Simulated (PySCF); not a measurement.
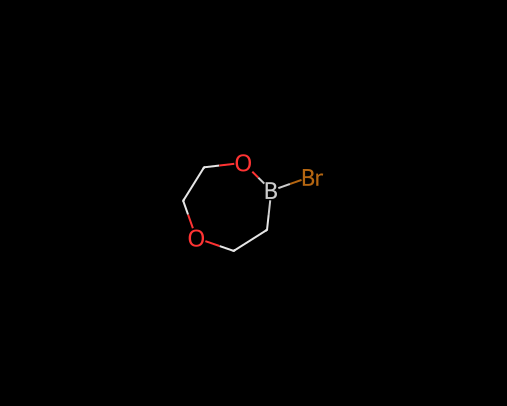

A structural formula.

Write the SMILES.

Answer. BrB1CCOCCO1

Give the formula, hydrogens included.

Answer. C4H8BBrO2.

An optimisation with GFN2-xTB gave a structure of which point group?

Answer. C1.

More results for the same structure follow; atom numbers are the same in all pictures, views and colours differ. The geometry was computed by an optimisation with GFN2-xTB. No frequency run is at hand to confirm it as a minimum.

**Shape**

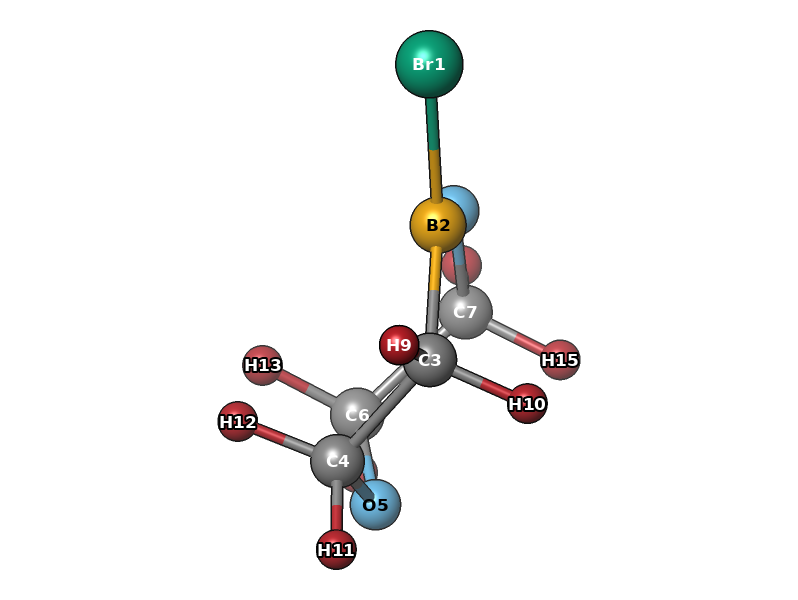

O8 lies behind B2. The molecule seen nearly along the B2–O8 bond, B2 in front. Depth is shown by fading: the farther an atom, the more it takes the colour of the background. No frequency run is at hand to confirm it as a minimum.

What is the torsion angle Br1–B2–O8–C7? The sign is positive where the front bond must turn clockwise to cover the back bond.

Answer. 179°, antiperiplanar (anti).

**Electronic properties**

No frequency run is at hand to confirm it as a minimum. Method: B3LYP/pcJ-1 (pcSseg-1 on Br), gas phase (PySCF 2.14.0).

Estimate the dipole moment.

Answer. 2.07 D.

What is the HOMO energy (Kohn–Sham orbital)?

Answer. −7.28 eV.

Give the LUMO energy (Kohn–Sham orbital) at this level.

Answer. −0.34 eV.

**Spin–spin coupling**

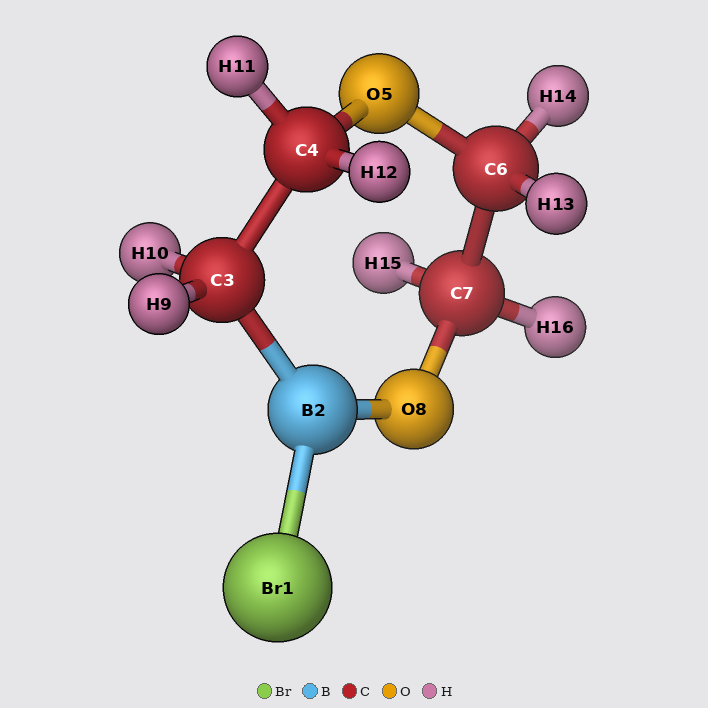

No frequency run is at hand to confirm it as a minimum. Properties computed with B3LYP/pcJ-1 (pcSseg-1 on Br) indirect spin-spin coupling, non-relativistic, gas phase (PySCF 2.14.0). Isotopes: 11B, 13C, 1H, 17O.

Give the spin–spin coupling constants of these pairs, with the number of bonds between them: B2/O8, B2/H9, B2/C7, B2/C4, B2/H11, B2/H15, B2/H16.

| pair | bonds apart | J (Hz) |
| --- | --- | --- |
| B2, O8 | 1 | −13.0 |
| B2, H9 | 2 | −7.6 |
| B2, C7 | 2 | 1.4 |
| B2, C4 | 2 | −2.3 |
| B2, H11 | 3 | 11.9 |
| B2, H15 | 3 | 0.9 |
| B2, H16 | 3 | 9.1 |

**Quadrupole coupling**

No frequency run is at hand to confirm it as a minimum. Electric field gradients from the ground-state density, B3LYP/pcJ-1 (pcSseg-1 on Br) (PySCF 2.14.0), non-relativistic apart from any core potentials.

Give the largest field-gradient component, the quadrupole coupling constant and the asymmetry for 79Br at Br1 (Q = 313 mb), 11B at B2 (Q = 40.59 mb), 17O at O5 (Q = −25.6 mb), 17O at O8 (Q = −25.6 mb), 2H at H9 (Q = 2.86 mb), 2H at H10 (Q = 2.86 mb).

```json
{"atom": "Br1", "V_zz (a.u.)": "4.152", "e²qQ/h (MHz)": "305.3", "η": "0.53"}
{"atom": "B2", "V_zz (a.u.)": "0.322", "e²qQ/h (MHz)": "3.07", "η": "0.61"}
{"atom": "O5", "V_zz (a.u.)": "1.984", "e²qQ/h (MHz)": "−11.93", "η": "0.94"}
{"atom": "O8", "V_zz (a.u.)": "1.502", "e²qQ/h (MHz)": "−9.04", "η": "0.23"}
{"atom": "H9", "V_zz (a.u.)": "0.293", "e²qQ/h (MHz)": "0.197", "η": "0.04"}
{"atom": "H10", "V_zz (a.u.)": "0.290", "e²qQ/h (MHz)": "0.195", "η": "0.02"}
```

The geometry is semi-empirical. Around B, Br such bond lengths and angles can be off by a tenth of an ångström or more and by several degrees, and values that hang on the shape move with them.

Run time: the PySCF run behind this (16 atoms in its input) took 3.3 min (wall time) on one thread (processor not recorded).
